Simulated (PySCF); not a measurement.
# Excited-state calculation, with input and output: C6H4ClNO2

C6H4ClNO2, SMILES O=[N+]([O-])c1ccc(Cl)cc1, computed with TDDFT wB97X-D/def2-SVPD, vertical, IEF-PCM cyclohexane (non-equilibrium linear response), core orbitals frozen in the response (PySCF 2.14.0).

The geometry comes from this level: PBE0-D3(BJ)/def2-SVP. It belongs to a series of runs on one base structure; here: solvent cyclohexane.

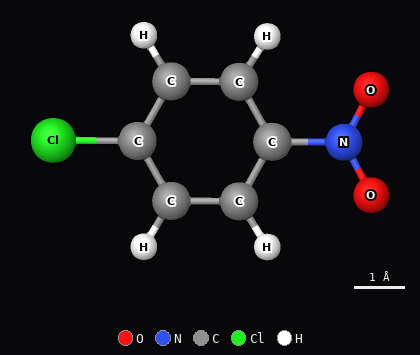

**Figure 1.** The structure (ball-and-stick view, seen on its broad side).

Input:
```
{"job": {"kind": "uv", "xc": "wB97X-D", "basis": "def2-SVPD", "solvent": "cyclohexane", "nstates": 6, "ntriplets": 0}, "charge": 0, "multiplicity": 1}
O     -3.502884     0.577895     0.136340
N     -2.928594    -0.467051    -0.071604
O     -3.466695    -1.535803    -0.255240
C     -1.461567    -0.435416    -0.105300
C     -0.808343     0.774375     0.106569
C      0.580151     0.804671     0.073265
C      1.286344    -0.375507    -0.171719
Cl     3.010106    -0.337181    -0.214892
C      0.621392    -1.585813    -0.382870
C     -0.767104    -1.615927    -0.348793
H     -1.397687     1.672084     0.294061
H      1.123204     1.736614     0.235452
H      1.196055    -2.493369    -0.572140
H     -1.325221    -2.538543    -0.508472
```

The first line tells a small driver script what to run in PySCF; the rest is the geometry in Å.

Run on 1 CPU thread, shared host.

Launched with:
```bash
OMP_NUM_THREADS=1 python <driver script> task.json out
```

The program's output:
```
coarse grid: 13856 points
cycle   1  E = -895.3507666368  dE =  2.500e+00  |g| = 1.202e+00  |ddm| = 1.314e+01
cycle   2  E = -895.1386712027  dE =  2.121e-01  |g| = 1.724e+00  |ddm| = 6.117e+00
cycle   3  E = -895.6352808184  dE = -4.966e-01  |g| = 7.257e-02  |ddm| = 3.660e+00
cycle   4  E = -895.6361032763  dE = -8.225e-04  |g| = 5.625e-02  |ddm| = 7.072e-01
cycle   5  E = -895.6369173038  dE = -8.140e-04  |g| = 1.272e-02  |ddm| = 2.639e-01
cycle   6  E = -895.6369754542  dE = -5.815e-05  |g| = 3.264e-03  |ddm| = 8.819e-02
cycle   7  E = -895.6369817457  dE = -6.291e-06  |g| = 1.516e-03  |ddm| = 1.717e-02
final grid: 133896 points
cycle   8  E = -895.7640785402  dE = -9.503e-05  |g| = 5.081e-03  |ddm| = 3.945e-01
cycle   9  E = -895.7640801170  dE = -1.577e-06  |g| = 5.163e-03  |ddm| = 5.928e-02
cycle  10  E = -895.7640853627  dE = -5.246e-06  |g| = 1.145e-03  |ddm| = 1.625e-02
cycle  11  E = -895.7640855958  dE = -2.331e-07  |g| = 6.413e-04  |ddm| = 4.049e-03
cycle  12  E = -895.7640856898  dE = -9.402e-08  |g| = 2.359e-04  |ddm| = 2.396e-03
cycle  13  E = -895.7640857042  dE = -1.436e-08  |g| = 4.895e-05  |ddm| = 8.560e-04
cycle  14  E = -895.7640857067  dE = -2.454e-09  |g| = 3.580e-05  |ddm| = 4.890e-04
cycle  15  E = -895.7640857072  dE = -5.225e-10  |g| = 9.484e-06  |ddm| = 1.646e-04
```

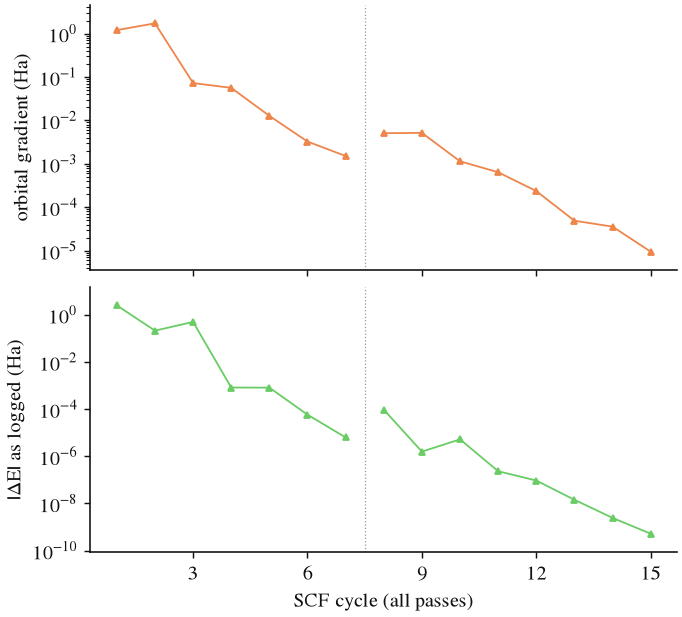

**Figure 2.** Convergence of the self-consistent field: orbital gradient and size of the energy change against the SCF cycle. The dotted line marks the change from a coarse to the final integration grid. The first 7 cycles use a coarse grid, the final grid takes over at cycle 8, and the field converges after 15 cycles in all.

```
converged SCF energy = -895.7640857072

Static polarisability (au): isotropic 115.828, principal 62.429 117.646 167.409

Singlet excitations
state   eV       nm        f      main configurations
  1   4.1219    300.8   0.00001   H-2->L 0.86, H-2->L+2 0.08
  2   4.6018    269.4   0.00043   H-3->L 0.91, H-3->L+2 0.08
  3   4.7900    258.8   0.42843   H->L 0.93
  4   4.8289    256.8   0.02225   H-1->L 0.82, H->L+1 0.15
  5   5.9755    207.5   0.06119   H->L+1 0.69, H-1->L 0.17
  6   6.4943    190.9   0.21771   H-5->L 0.89
```

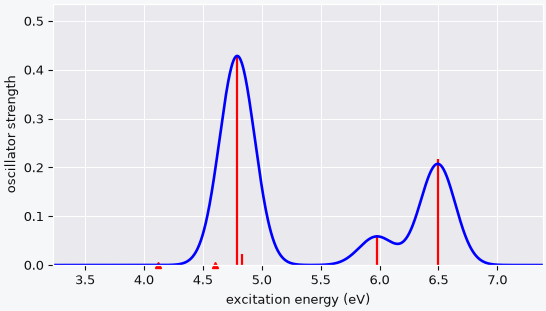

**Figure 3.** Computed excitations as sticks (degenerate states added up, dark ones marked on the axis), with a Gaussian envelope of 0.35 eV full width at half maximum, scaled to the tallest. Of the 6 states the lowest lies at 4.12 eV (f = 0.000); the strongest line is at 4.79 eV, or 259 nm (f = 0.428).

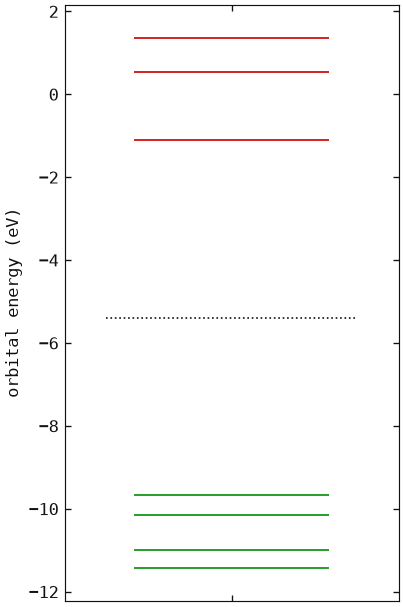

**Figure 4.** Orbital energies near the frontier; the dotted line parts filled from empty levels, and levels within 0.02 eV of each other stand side by side. Highest filled −9.66 eV, lowest empty −1.11 eV, 8.55 eV apart.

Key numbers:

- outcome: converged
- total energy: −895.764086 hartree
- HOMO: −9.66 eV
- LUMO: −1.12 eV
- dipole moment: 3.40 D
- mean polarisability: 115.83 a.u.
- lowest excitation: 4.12 eV
- wall time: 50 s
- peak memory: 1.2 GiB

Hardware used: one thread of Arm Neoverse V1. The machine was shared with other jobs.
